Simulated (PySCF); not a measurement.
# Run report: CH9OPSi2, NMR shielding calculation

System: CH9OPSi2.
Method: GIAO PBE0/pcSseg-1 NMR shielding, non-relativistic, gas phase (PySCF 2.14.0).

The geometry comes from this level: GFN2-xTB, MD frame at 625 fs, 600 K. It belongs to a series of runs on one base structure; here: MD frame at 625 fs, 600 K. Figures and captions count atoms from 1; the log counts them from 0 in places.

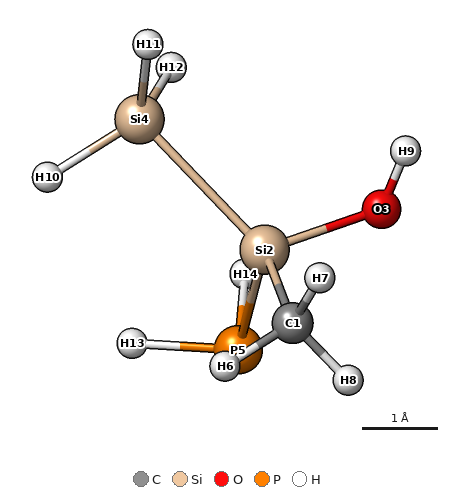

Figure 1. The structure (ball-and-stick view, seen at a tilt; atoms are numbered from 1 in the order of the input).

### Input
```
{"job": {"kind": "nmr", "xc": "PBE0", "basis": "pcSseg-1", "pop": false}, "charge": 0, "multiplicity": 1}
C      0.447200    -1.576900    -1.346800
Si     0.343300    -0.624100     0.305400
O     -1.337300    -0.531400     0.461200
Si     1.449000     1.478300     0.765500
P      0.819100    -1.913200     2.020100
H      1.504400    -1.876200    -1.552900
H      0.039600    -1.045000    -2.168200
H     -0.072400    -2.511700    -1.341200
H     -1.809200     0.152400     0.105600
H      2.825800     1.053700     0.946500
H      1.223500     2.476400    -0.391300
H      0.709700     1.967500     1.909500
H      2.119600    -1.474800     2.460900
H      0.328900    -1.022200     3.095900
```

The first line tells a small driver script what to run in PySCF; the rest is the geometry in Å.

Run on 1 CPU thread, shared host.

Launch command:
```bash
OMP_NUM_THREADS=1 python <driver script> task.json out
```

### The program's output
```
coarse grid: 12624 points
cycle   1  E = -1038.3929860796  dE =  1.516e-01  |g| = 7.829e-01  |ddm| = 3.245e+00
cycle   2  E = -1038.2000763388  dE =  1.929e-01  |g| = 1.253e+00  |ddm| = 2.243e+00
cycle   3  E = -1038.5090398117  dE = -3.090e-01  |g| = 1.061e-01  |ddm| = 1.723e+00
cycle   4  E = -1038.5110639455  dE = -2.024e-03  |g| = 4.934e-02  |ddm| = 1.388e-01
cycle   5  E = -1038.5116594405  dE = -5.955e-04  |g| = 7.097e-03  |ddm| = 4.928e-02
cycle   6  E = -1038.5116741200  dE = -1.468e-05  |g| = 2.156e-03  |ddm| = 1.365e-02
cycle   7  E = -1038.5116752532  dE = -1.133e-06  |g| = 3.304e-04  |ddm| = 3.437e-03
final grid: 106544 points
cycle   8  E = -1038.5497205852  dE = -1.788e-05  |g| = 6.864e-03  |ddm| = 2.147e-02
cycle   9  E = -1038.5497113158  dE =  9.269e-06  |g| = 9.678e-03  |ddm| = 1.368e-02
cycle  10  E = -1038.5497302285  dE = -1.891e-05  |g| = 7.713e-04  |ddm| = 8.401e-03
cycle  11  E = -1038.5497303385  dE = -1.100e-07  |g| = 1.826e-04  |ddm| = 8.530e-04
cycle  12  E = -1038.5497303461  dE = -7.658e-09  |g| = 3.891e-05  |ddm| = 2.404e-04
cycle  13  E = -1038.5497303465  dE = -3.797e-10  |g| = 1.045e-05  |ddm| = 6.334e-05
```

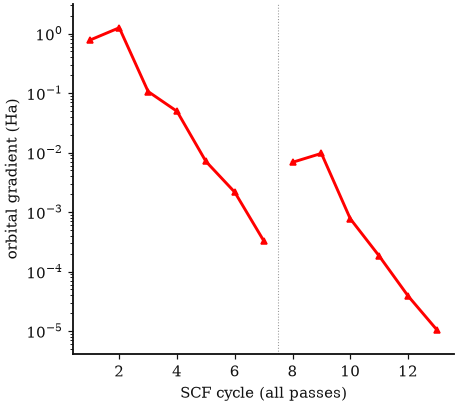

Figure 2. Convergence of the self-consistent field: orbital gradient against the SCF cycle. The dotted line marks the change from a coarse to the final integration grid. The first 7 cycles use a coarse grid, the final grid takes over at cycle 8, and the field converges after 13 cycles in all.

```
converged SCF energy = -1038.5497303465

GIAO shielding tensors (ppm)
atom      isotropic    diamagn.    paramagn.     s11        s22        s33       span
  0 C      180.015     252.830     -72.815    165.542    178.406    196.096     30.554
  1 Si     323.253     878.982    -555.729    281.187    296.602    391.970    110.782
  2 O      313.784     391.140     -77.356    278.655    323.820    338.877     60.222
  3 Si     452.413     881.746    -429.332    434.520    452.057    470.663     36.143
  4 P      556.081     966.478    -410.397    424.945    603.474    639.825    214.880
  5 H       31.136      29.204       1.933     27.113     28.160     38.136     11.023
  6 H       31.557      32.319      -0.762     27.301     29.024     38.345     11.044
  7 H       31.046      30.430       0.616     27.146     28.845     37.146     10.000
  8 H       32.575      36.892      -4.317     24.235     26.446     47.044     22.809
  9 H       28.241      30.742      -2.501     25.041     26.952     32.730      7.689
 10 H       26.947      29.305      -2.358     23.581     24.734     32.527      8.946
 11 H       28.282      31.146      -2.864     25.313     26.929     32.605      7.292
 12 H       29.134      29.220      -0.086     25.026     26.523     35.854     10.829
 13 H       28.429      28.758      -0.330     24.580     25.868     34.839     10.259
```

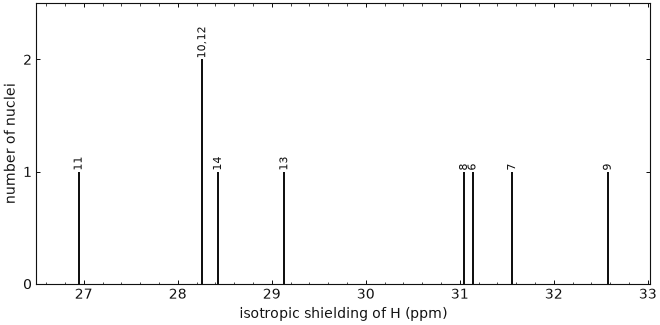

Figure 3. Isotropic shieldings of the hydrogen nuclei in this fixed geometry, labelled by atom number; shielding grows to the right, so chemical shift grows to the left. The least shielded is H11 (26.9 ppm), the most shielded H9 (32.6 ppm).

### Key numbers

| quantity | value |
| --- | --- |
| outcome | converged |
| total energy | −1038.549730 hartree |
| HOMO | −6.79 eV |
| LUMO | −0.44 eV |
| dipole moment | 2.49 D |
| isotropic shielding, C | 180.0 ppm |
| isotropic shielding, Si | 323.3 to 452.4 ppm |
| isotropic shielding, O | 313.8 ppm |
| isotropic shielding, P | 556.1 ppm |
| isotropic shielding, H | 26.9 to 32.6 ppm |
| wall time | 38 s |
| peak memory | 0.75 GiB |

Hardware used: one thread of Intel Xeon at 2.5 GHz. The machine was shared with other jobs.
